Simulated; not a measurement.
# Pair distribution of 64SiO₂–25Y₂O₃–11Al₂O₃ (mol %) glass

A 64SiO₂–25Y₂O₃–11Al₂O₃ (mol %) glass at 3.57 g/cm³. 164 atoms were melted at 5000 K with the pair potential of Pedone and co-workers (2006) and cooled to 300 K at 100 K/ps; then Y took the place of Er. After that cell and atoms were relaxed with r²SCAN, which took the density from 3.46 to 3.57 g/cm³. g(r) compares the number of pairs at each distance with that of a uniform spread of atoms, here smoothed by 0.09 Å. Other pairs aren't drawn.

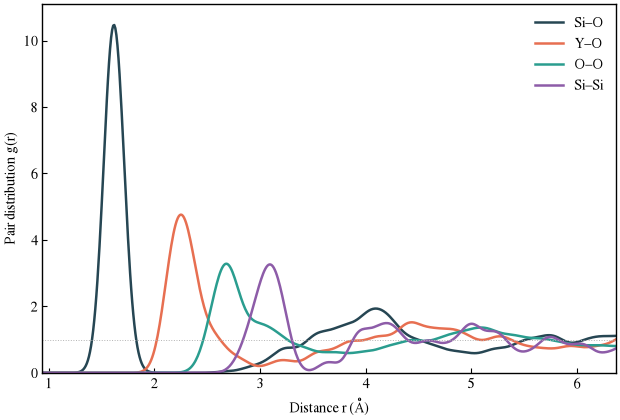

The Si–O bonds average 1.63 Å, with a spread of 0.04 Å, and no Si–O pair lies between 1.77 and 2.69 Å, so neighbours can be counted without a choice of cutoff: every Si atom has four. The first O–O peak is at 2.68 Å, 1.64 times the bond length; in a regular tetrahedron the edge is 1.63 times the distance from the centre to a corner. g(r) of Y–O peaks at 2.3 Å. Counted to 3.0 Å, a Y atom has 6.4 O neighbours on average, and 0.1 Å more makes that 6.5. The curves end at 6.4 Å, half the width of the periodic box.

Unless a measurement is named, the values are calculated.

Measured cost: 59 min on 4 threads of Arm Neoverse V1, shared host (cell relaxation, r2SCAN, Y11Al5Si14O52, 164 atoms, k-mesh 1×1×1, cutoff 500 eV).
